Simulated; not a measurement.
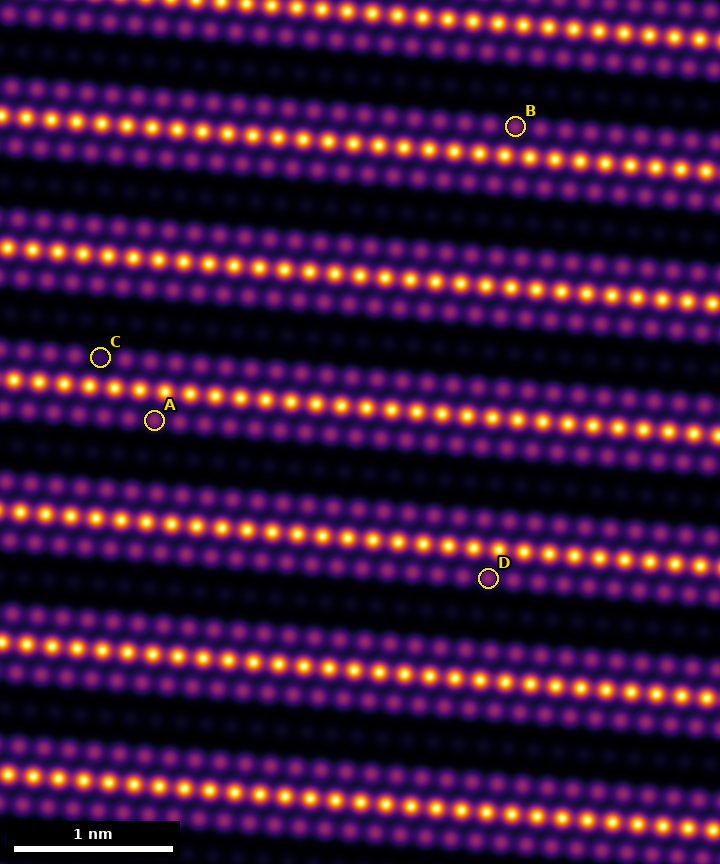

Z-contrast image of KAcTe$_{2}$ (R-3m, No. 166) along [310]. The image is simulated as a sum over atoms of Z^1.7, blurred by a 1.02 Å probe (no channelling). The probe carries 15 % of its weight in a tail 2.5 times as wide.

The sample is 2 repeats (25.7 Å) thick. One point defect was put into the perfect crystal, without relaxing the atoms around it. Brightness is counted from the darkest point of the image. Host structure: coordinates from a relaxation at fixed volume with the program, DFT PBE, scalar-relativistic, plane waves, PAW; the starting structure was generated, so it need not be a known form of this composition.

**Which ringed column holds the defect, and does it scatter more or less than its equals?**

C; it scatters less. The column holds 2 atoms (Te) through the sample, and one Te atom is missing, so its peak drops to about 50 % of that of its equals.

Timing: the PBE fixed-volume relaxation behind this (4 atoms in its input) needed 71 s of wall time on 2 threads (processor not recorded). The program was a development build.
